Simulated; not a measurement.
Run report: Si5H12O4, molecular dynamics (part 2 of 5)

Si5H12O4; RHF/STO-3G. It belongs to a series of runs on one base structure; here: dynamics from the last frame of an earlier run.

Geometry of the input (Å):
```
Si -0.7212  -0.5007  0.1456
O  -0.6671  -0.9269  1.7607
Si -0.8389  0.2621  3.0009
H  -2.1663  0.0561  3.4945
H  0.1065  -0.1616  4.1454
H  -0.6613  1.4471  2.1561
O  0.7994  -0.2454  -0.3203
Si 2.1170  -1.1238  -0.5991
H  1.9385  -2.3359  -1.3377
H  3.1026  -0.2160  -1.2621
H  2.7446  -1.5896  0.5683
O  -1.7764  0.7807  -0.0322
Si -2.3027  1.6469  -1.2920
H  -3.4313  0.9944  -1.8392
H  -2.5792  2.9764  -0.8339
H  -1.2677  1.7318  -2.2835
O  -1.0173  -1.9246  -0.6938
Si -1.5850  -3.2918  -0.0003
H  -0.6031  -3.9590  0.7557
H  -2.6687  -3.0052  0.8921
H  -1.9892  -4.1499  -1.1108
```

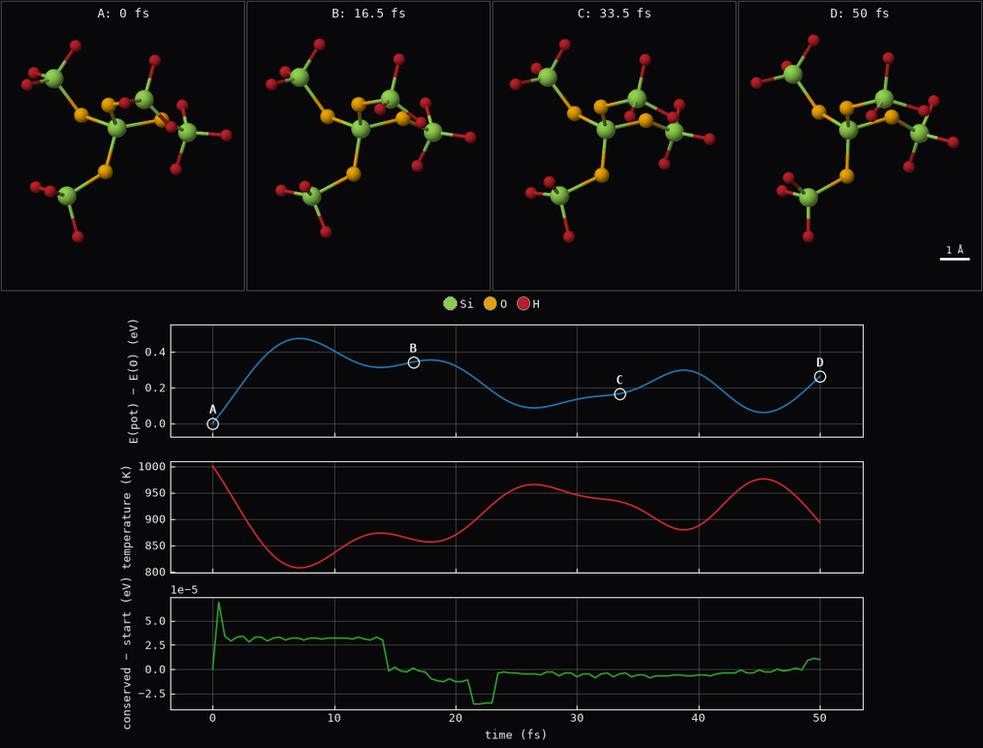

**Figure 1.** Frames of the molecular dynamics (ball-and-stick, seen at a tilt) above the curves, on which the letters mark them. The trajectory kept here has 101 frames over 50 fs. The temperature starts at 1000 K, ranges from 807 to 1000 K and averages 934 K over the second half. The potential energy ends 0.262 eV above its first value. The conserved quantity stays within 0.0001 eV. After an unweighted best fit of the last frame on the first, the root-mean-square displacement is 0.41 Å, and H6 has moved furthest (0.84 Å).

```
Total energy: -47090.88920923 eV, -1730.5582590880 hartree
Atom 0 at    -0.507137    -0.655036     0.180875 Å, force    -3.201527     1.674451     1.182004 eV/Å
Atom 1 at    -0.492251    -0.803834     1.861719 Å, force     0.024433     0.667329    -2.243191 eV/Å
Atom 2 at    -0.911289     0.395815     2.965518 Å, force    -1.916769     0.147622    -0.137267 eV/Å
Atom 3 at    -2.057389    -0.019114     3.763420 Å, force     0.816964    -0.123113    -0.565671 eV/Å
Atom 4 at     0.230263     0.396477     3.725618 Å, force     1.257492     0.371714     1.398889 eV/Å
Atom 5 at    -1.244528     1.796428     2.670631 Å, force     0.579209    -1.294357    -0.628155 eV/Å
Atom 6 at     0.796468    -0.067309    -0.598509 Å, force    -1.080147     1.184708     1.164553 eV/Å
Atom 7 at     2.168722    -0.914041    -0.566508 Å, force     0.595301    -3.726075     0.273486 eV/Å
Atom 8 at     1.953206    -1.987961    -1.433678 Å, force    -0.130901    -0.708498    -0.782082 eV/Å
Atom 9 at     3.302700    -0.354572    -1.102066 Å, force     1.224202     1.469762     0.095591 eV/Å
Atom 10 at     2.342248    -1.669657     0.665683 Å, force     0.255464     1.280962    -0.236715 eV/Å
Atom 11 at    -1.725168     0.459155    -0.017924 Å, force     1.336261    -1.266976    -0.144892 eV/Å
Atom 12 at    -2.157439     1.413100    -1.285947 Å, force    -1.849324     1.352600     0.743357 eV/Å
Atom 13 at    -3.617975     1.290395    -1.495635 Å, force     1.597610    -0.535135    -0.440991 eV/Å
Atom 14 at    -2.118064     2.714456    -0.716044 Å, force     0.400259     0.383123    -0.287366 eV/Å
Atom 15 at    -1.346698     1.440742    -2.475806 Å, force    -0.379844    -0.541917     0.320836 eV/Å
Atom 16 at    -0.996750    -1.996615    -0.553727 Å, force     0.779258     0.484678     0.083954 eV/Å
Atom 17 at    -1.726491    -3.376173    -0.108733 Å, force    -0.231254     0.110261     2.486565 eV/Å
Atom 18 at    -0.686436    -4.321725     0.251697 Å, force    -0.786986     0.355657     0.270987 eV/Å
Atom 19 at    -2.783558    -3.122683     0.917984 Å, force     1.605447    -0.483922    -0.886623 eV/Å
Atom 20 at    -2.391870    -3.863754    -1.194244 Å, force    -0.895146    -0.802875    -1.667270 eV/Å
Dipole moment:     0.239106    -0.084792    -0.020867 e Å
```

Trajectory as extended XYZ (Å, eV, eV/Å), 37 of the 101 frames kept, from step=0 to step=100
```
21
Properties=species:S:1:pos:R:3:forces:R:3 step=0 time_fs=0.0 energy=-47091.15132 temperature=1000.0
Si   -0.7212   -0.5007    0.1456   -0.3182  -1.4403   0.6669
O    -0.6671   -0.9269    1.7607   -0.4208   1.2654  -0.0197
Si   -0.8389    0.2621    3.0009    1.2380  -2.7805  -1.0405
H    -2.1663    0.0561    3.4945    0.0900   0.7279   0.0922
H     0.1065   -0.1616    4.1454   -1.4105   1.4768  -2.1904
H    -0.6613    1.4471    2.1561    0.0644  -0.0237   1.9291
O     0.7994   -0.2454   -0.3203   -0.7817   1.6500  -0.0352
Si    2.1170   -1.1238   -0.5991    2.1994   0.4277  -1.2187
H     1.9386   -2.3359   -1.3377   -0.2812   0.4358  -0.3256
H     3.1026   -0.2160   -1.2621   -1.2674  -1.2485   0.5803
H     2.7446   -1.5896    0.5683    0.0759   0.0929   0.8062
O    -1.7764    0.7807   -0.0322    2.0123  -2.5910   1.2727
Si   -2.3027    1.6469   -1.2920    0.6130   0.7866  -0.9818
H    -3.4313    0.9944   -1.8392   -0.3926   0.1348  -0.2434
H    -2.5792    2.9764   -0.8339   -0.2240  -0.3100  -0.1372
H    -1.2678    1.7318   -2.2835   -0.3476   0.0097   0.0278
O    -1.0173   -1.9246   -0.6938   -0.3591   2.3314   0.5512
Si   -1.5850   -3.2918   -0.0003   -0.9758  -0.9617  -0.5652
H    -0.6031   -3.9590    0.7557    0.4392  -0.2566   0.2020
H    -2.6687   -3.0052    0.8921   -0.0292  -0.1997  -0.3199
H    -1.9892   -4.1499   -1.1108    0.0758   0.4730   0.9492
21
Properties=species:S:1:pos:R:3:forces:R:3 step=3 time_fs=1.5 energy=-47091.01811 temperature=945.8
Si   -0.7064   -0.4995    0.1506   -0.9122  -1.5571   0.1113
O    -0.6732   -0.9220    1.7547   -0.3249   1.3529   0.5901
Si   -0.8445    0.2724    3.0066    1.6335  -3.1289  -1.2935
H    -2.1620    0.0418    3.4910   -0.1399   0.7420   0.2306
H     0.1209   -0.1403    4.1481   -1.5630   1.4632  -2.2723
H    -0.6702    1.4491    2.1591    0.0401   0.1072   1.8635
O     0.8077   -0.2460   -0.3204   -0.9210   1.7404  -0.0883
Si    2.1122   -1.1324   -0.6075    2.4272   0.7310  -0.9581
H     1.9454   -2.3365   -1.3523   -0.2786   0.2957  -0.3432
H     3.0962   -0.2067   -1.2429   -1.1937  -1.3107   0.4401
H     2.7229   -1.5643    0.5810    0.1170  -0.0923   0.7351
O    -1.7810    0.7736   -0.0304    2.1300  -2.5826   1.2058
Si   -2.3071    1.6444   -1.2919    1.0086   1.1696  -0.9297
H    -3.4299    0.9761   -1.8381   -0.4184   0.2828  -0.1982
H    -2.5560    2.9975   -0.8024   -0.1888  -0.9675  -0.4922
H    -1.2621    1.7094   -2.3012   -0.7044   0.0665   0.3841
O    -1.0073   -1.9307   -0.7043   -0.3985   2.3098   0.9598
Si   -1.5940   -3.2975    0.0044   -0.5075  -0.5742  -1.6704
H    -0.6129   -3.9564    0.7460    0.6845  -0.5071   0.3982
H    -2.6511   -3.0140    0.8906   -0.6025  -0.0447   0.1132
H    -2.0029   -4.1375   -1.1304    0.1125   0.5039   1.2140
21
Properties=species:S:1:pos:R:3:forces:R:3 step=6 time_fs=3.0 energy=-47090.87878 temperature=889.0
Si   -0.6923   -0.4995    0.1558   -1.3986  -1.6208  -0.3805
O    -0.6797   -0.9153    1.7495   -0.2141   1.3466   1.1304
Si   -0.8488    0.2802    3.0113    1.8801  -3.3423  -1.5194
H    -2.1581    0.0290    3.4881   -0.3260   0.7424   0.3532
H     0.1320   -0.1158    4.1459   -1.6347   1.3981  -2.2639
H    -0.6791    1.4514    2.1661    0.0239   0.2457   1.7714
O     0.8148   -0.2442   -0.3206   -0.9284   1.7539  -0.1720
Si    2.1093   -1.1405   -0.6167    2.4599   1.0063  -0.5492
H     1.9517   -2.3364   -1.3676   -0.2685   0.1611  -0.3591
H     3.0871   -0.2002   -1.2228   -1.0342  -1.2994   0.2522
H     2.7015   -1.5393    0.5954    0.1355  -0.2580   0.5931
O    -1.7827    0.7631   -0.0270    2.0835  -2.3610   0.9595
Si   -2.3106    1.6428   -1.2925    1.3929   1.2984  -0.7055
H    -3.4293    0.9583   -1.8375   -0.4036   0.4396  -0.1352
H    -2.5332    3.0165   -0.7721   -0.1828  -1.5168  -0.8130
H    -1.2580    1.6871   -2.3180   -0.9881   0.1396   0.6805
O    -0.9978   -1.9337   -0.7136   -0.4876   2.1126   1.3377
Si   -1.6034   -3.3037    0.0078    0.0576  -0.1268  -2.6833
H    -0.6213   -3.9550    0.7372    0.8815  -0.7170   0.5442
H    -2.6348   -3.0229    0.8894   -1.1758   0.1125   0.5592
H    -2.0164   -4.1240   -1.1473    0.1275   0.4855   1.3997
21
Properties=species:S:1:pos:R:3:forces:R:3 step=8 time_fs=4.0 energy=-47090.79740 temperature=855.9
Si   -0.6835   -0.5002    0.1591   -1.6568  -1.6400  -0.6553
O    -0.6842   -0.9098    1.7468   -0.1313   1.2924   1.4298
Si   -0.8508    0.2840    3.0138    1.9508  -3.4088  -1.6504
H    -2.1558    0.0214    3.4865   -0.4168   0.7383   0.4235
H     0.1374   -0.0978    4.1418   -1.6357   1.3274  -2.2091
H    -0.6849    1.4532    2.1729    0.0173   0.3391   1.6976
O     0.8188   -0.2416   -0.3209   -0.8669   1.7187  -0.2432
Si    2.1084   -1.1455   -0.6230    2.3708   1.1654  -0.2065
H     1.9555   -2.3361   -1.3782   -0.2576   0.0819  -0.3648
H     3.0798   -0.1975   -1.2090   -0.8804  -1.2480   0.1041
H     2.6874   -1.5229    0.6056    0.1380  -0.3588   0.4632
O    -1.7823    0.7543   -0.0241    1.9695  -2.1100   0.7120
Si   -2.3124    1.6422   -1.2933    1.6266   1.2479  -0.4799
H    -3.4295    0.9470   -1.8372   -0.3706   0.5502  -0.0830
H    -2.5182    3.0274   -0.7528   -0.1915  -1.8157  -1.0027
H    -1.2564    1.6724   -2.3284   -1.1329   0.1957   0.8410
O    -0.9919   -1.9341   -0.7188   -0.5644   1.9102   1.5607
Si   -1.6097   -3.3079    0.0090    0.4577   0.1817  -3.2465
H    -0.6258   -3.9549    0.7320    0.9715  -0.8240   0.6023
H    -2.6253   -3.0287    0.8893   -1.5227   0.2097   0.8342
H    -2.0252   -4.1144   -1.1569    0.1255   0.4468   1.4729
21
Properties=species:S:1:pos:R:3:forces:R:3 step=11 time_fs=5.5 energy=-47090.71059 temperature=820.6
Si   -0.6713   -0.5023    0.1636   -1.9372  -1.6407  -0.9630
O    -0.6912   -0.9001    1.7445    0.0071   1.1415   1.7543
Si   -0.8527    0.2875    3.0165    1.9048  -3.3935  -1.8142
H    -2.1532    0.0113    3.4849   -0.4940   0.7300   0.5088
H     0.1426   -0.0684    4.1315   -1.5634   1.1834  -2.0523
H    -0.6937    1.4566    2.1862    0.0122   0.4757   1.5728
O     0.8238   -0.2359   -0.3216   -0.7001   1.6043  -0.3662
Si    2.1086   -1.1522   -0.6326    2.0803   1.3493   0.3828
H     1.9608   -2.3356   -1.3948   -0.2353  -0.0098  -0.3592
H     3.0673   -0.1956   -1.1883   -0.5810  -1.1024  -0.1452
H     2.6665   -1.4990    0.6218    0.1329  -0.4981   0.2277
O    -1.7794    0.7387   -0.0188    1.6946  -1.6125   0.2538
Si   -2.3140    1.6422   -1.2946    1.9204   0.9963  -0.0675
H    -3.4303    0.9311   -1.8370   -0.2887   0.7245   0.0090
H    -2.4961    3.0404   -0.7257   -0.2176  -2.1617  -1.2467
H    -1.2561    1.6507   -2.3425   -1.2821   0.2873   1.0241
O    -0.9836   -1.9326   -0.7249   -0.6906   1.5353   1.8352
Si   -1.6188   -3.3140    0.0086    1.0358   0.6360  -3.8343
H    -0.6309   -3.9563    0.7253    1.0283  -0.9242   0.6195
H    -2.6138   -3.0370    0.8906   -1.9312   0.3280   1.1610
H    -2.0383   -4.0992   -1.1687    0.1048   0.3514   1.4995
21
Properties=species:S:1:pos:R:3:forces:R:3 step=14 time_fs=7.0 energy=-47090.67773 temperature=807.2
Si   -0.6606   -0.5056    0.1673   -2.0832  -1.6105  -1.1231
O    -0.6981   -0.8889    1.7445    0.1637   0.9133   1.8932
Si   -0.8531    0.2883    3.0177    1.6716  -3.2364  -1.9377
H    -2.1516    0.0028    3.4845   -0.4972   0.7221   0.5687
H     0.1444   -0.0364    4.1168   -1.3977   0.9978  -1.8042
H    -0.7024    1.4610    2.2029    0.0105   0.5998   1.4364
O     0.8279   -0.2280   -0.3228   -0.4857   1.4273  -0.4960
Si    2.1104   -1.1579   -0.6419    1.6264   1.4445   1.0167
H     1.9656   -2.3351   -1.4122   -0.2063  -0.0579  -0.3285
H     3.0536   -0.1961   -1.1678   -0.2063  -0.8752  -0.4171
H     2.6458   -1.4761    0.6385    0.1252  -0.6263  -0.0371
O    -1.7743    0.7210   -0.0133    1.3257  -1.0166  -0.2566
Si   -2.3142    1.6430   -1.2961    2.1237   0.5818   0.3837
H    -3.4318    0.9167   -1.8367   -0.1747   0.9056   0.1137
H    -2.4745    3.0487   -0.7013   -0.2526  -2.3899  -1.4400
H    -1.2586    1.6296   -2.3544   -1.3503   0.3833   1.1385
O    -0.9763   -1.9289   -0.7284   -0.8151   1.1074   2.0222
Si   -1.6271   -3.3196    0.0053    1.5199   1.0661  -4.0284
H    -0.6337   -3.9596    0.7198    0.9831  -0.9469   0.5485
H    -2.6065   -3.0447    0.8943   -2.1441   0.3958   1.3260
H    -2.0511   -4.0833   -1.1772    0.0636   0.2150   1.4212
21
Properties=species:S:1:pos:R:3:forces:R:3 step=17 time_fs=8.5 energy=-47090.69641 temperature=814.8
Si   -0.6516   -0.5102    0.1702   -2.0927  -1.5451  -1.1245
O    -0.7047   -0.8764    1.7470    0.3378   0.6132   1.8159
Si   -0.8522    0.2867    3.0175    1.2574  -2.9322  -2.0189
H    -2.1510   -0.0041    3.4853   -0.4309   0.7154   0.6032
H     0.1432   -0.0023    4.0983   -1.1355   0.7779  -1.4637
H    -0.7111    1.4667    2.2227    0.0086   0.7013   1.2949
O     0.8314   -0.2182   -0.3246   -0.2747   1.2035  -0.6163
Si    2.1134   -1.1625   -0.6505    1.0506   1.4329   1.6378
H     1.9699   -2.3347   -1.4302   -0.1719  -0.0540  -0.2656
H     3.0394   -0.1984   -1.1483    0.2287  -0.5749  -0.6979
H     2.6255   -1.4546    0.6551    0.1228  -0.7459  -0.3063
O    -1.7674    0.7019   -0.0081    0.8995  -0.3756  -0.7641
Si   -2.3127    1.6442   -1.2972    2.2208   0.0607   0.8246
H    -3.4336    0.9043   -1.8362   -0.0398   1.0869   0.2255
H    -2.4534    3.0519   -0.6800   -0.2908  -2.5080  -1.5810
H    -1.2639    1.6094   -2.3638   -1.3405   0.4785   1.1856
O    -0.9701   -1.9238   -0.7292   -0.9251   0.6530   2.1110
Si   -1.6342   -3.3244   -0.0011    1.8548   1.4638  -3.7794
H    -0.6344   -3.9650    0.7156    0.8420  -0.8962   0.3957
H    -2.6038   -3.0514    0.9010   -2.1240   0.4017   1.2856
H    -2.0638   -4.0669   -1.1826    0.0027   0.0428   1.2377
21
Properties=species:S:1:pos:R:3:forces:R:3 step=19 time_fs=9.5 energy=-47090.72853 temperature=827.9
Si   -0.6464   -0.5140    0.1717   -2.0260  -1.4755  -1.0406
O    -0.7089   -0.8676    1.7501    0.4623   0.3748   1.6371
Si   -0.8511    0.2844    3.0165    0.8910  -2.6454  -2.0465
H    -2.1512   -0.0078    3.4865   -0.3541   0.7106   0.6130
H     0.1410    0.0214    4.0841   -0.9079   0.6174  -1.1872
H    -0.7169    1.4713    2.2375    0.0056   0.7511   1.2001
O     0.8334   -0.2107   -0.3263   -0.1590   1.0361  -0.6832
Si    2.1159   -1.1649   -0.6555    0.6250   1.3650   2.0165
H     1.9726   -2.3345   -1.4426   -0.1468  -0.0215  -0.2035
H     3.0302   -0.2008   -1.1360    0.5401  -0.3436  -0.8816
H     2.6121   -1.4412    0.6658    0.1270  -0.8217  -0.4760
O    -1.7620    0.6889   -0.0051    0.6020   0.0516  -1.0777
Si   -2.3108    1.6451   -1.2976    2.2234  -0.3200   1.0946
H    -3.4349    0.8973   -1.8356    0.0555   1.2034   0.3007
H    -2.4397    3.0510   -0.6677   -0.3159  -2.5291  -1.6456
H    -1.2691    1.5965   -2.3687   -1.2924   0.5390   1.1808
O    -0.9666   -1.9199   -0.7282   -0.9862   0.3450   2.1138
Si   -1.6382   -3.3270   -0.0070    1.9842   1.7062  -3.3729
H    -0.6338   -3.9697    0.7132    0.7044  -0.8275   0.2563
H    -2.6046   -3.0555    0.9069   -1.9840   0.3724   1.1415
H    -2.0722   -4.0559   -1.1847   -0.0483  -0.0880   1.0606
21
Properties=species:S:1:pos:R:3:forces:R:3 step=22 time_fs=11.0 energy=-47090.78518 temperature=850.9
Si   -0.6400   -0.5205    0.1732   -1.8279  -1.3177  -0.8071
O    -0.7147   -0.8540    1.7565    0.6572  -0.0387   1.1818
Si   -0.8488    0.2792    3.0137    0.2330  -2.0898  -2.0373
H    -2.1521   -0.0122    3.4895   -0.2033   0.6996   0.6101
H     0.1362    0.0581    4.0607   -0.4959   0.3661  -0.7079
H    -0.7256    1.4796    2.2618   -0.0045   0.7910   1.0595
O     0.8364   -0.1984   -0.3296   -0.0481   0.7673  -0.7545
Si    2.1200   -1.1677   -0.6617   -0.0308   1.1883   2.4931
H     1.9764   -2.3342   -1.4615   -0.1077   0.0687  -0.0801
H     3.0174   -0.2048   -1.1193    1.0134   0.0253  -1.1375
H     2.5922   -1.4226    0.6810    0.1442  -0.9298  -0.7001
O    -1.7534    0.6694   -0.0020    0.1633   0.6569  -1.4842
Si   -2.3064    1.6461   -1.2975    2.1365  -0.9088   1.4450
H    -3.4368    0.8891   -1.8342    0.1966   1.3645   0.4101
H    -2.4197    3.0451   -0.6522   -0.3508  -2.4786  -1.6974
H    -1.2793    1.5781   -2.3738   -1.1617   0.6217   1.1205
O    -0.9626   -1.9137   -0.7242   -1.0551  -0.1130   2.0355
Si   -1.6429   -3.3298   -0.0179    2.0453   2.0221  -2.4579
H    -0.6318   -3.9781    0.7102    0.4538  -0.6848   0.0076
H    -2.6092   -3.0609    0.9179   -1.6193   0.2897   0.7749
H    -2.0850   -4.0396   -1.1861   -0.1381  -0.3000   0.7260
21
Properties=species:S:1:pos:R:3:forces:R:3 step=25 time_fs=12.5 energy=-47090.82736 temperature=868.1
Si   -0.6350   -0.5281    0.1741   -1.5364  -1.0763  -0.4836
O    -0.7196   -0.8405    1.7645    0.8540  -0.5141   0.5274
Si   -0.8464    0.2724    3.0093   -0.5062  -1.3927  -1.9443
H    -2.1534   -0.0150    3.4938   -0.0287   0.6798   0.5885
H     0.1302    0.0955    4.0359   -0.0219   0.1170  -0.1756
H    -0.7343    1.4896    2.2884   -0.0238   0.7822   0.9204
O     0.8392   -0.1850   -0.3340   -0.0284   0.4861  -0.7838
Si    2.1241   -1.1696   -0.6660   -0.6485   0.9613   2.8213
H     1.9799   -2.3338   -1.4806   -0.0694   0.1991   0.0766
H     3.0069   -0.2087   -1.1051    1.4541   0.3796  -1.3506
H     2.5726   -1.4059    0.6947    0.1748  -1.0308  -0.8718
O    -1.7445    0.6508   -0.0008   -0.2334   1.1795  -1.7898
Si   -2.3004    1.6464   -1.2963    1.9493  -1.4881   1.7151
H    -3.4382    0.8838   -1.8318    0.3241   1.5004   0.5102
H    -2.4005    3.0338   -0.6405   -0.3813  -2.3325  -1.6934
H    -1.2919    1.5611   -2.3766   -0.9666   0.6908   0.9992
O    -0.9599   -1.9076   -0.7175   -1.0931  -0.5505   1.8662
Si   -1.6460   -3.3310   -0.0308    1.9744   2.2544  -1.2873
H    -0.6287   -3.9881    0.7071    0.1789  -0.5110  -0.2655
H    -2.6174   -3.0657    0.9305   -1.1332   0.1820   0.2846
H    -2.0980   -4.0240   -1.1858   -0.2386  -0.5163   0.3361
```

Time and hardware: a run of the calculation behind this (21 atoms in its input) needed 7.6 min on one thread of Intel Xeon Platinum 8488C (Sapphire Rapids), with a peak memory of 0.24 GiB. Command: `dft run input.yaml --threads 1 --pin off --max-ram 2048MiB --backend cpu --events-out ev --progress --plain --runs-dir out`. The host was shared, so the time is rough. The program was a development build.
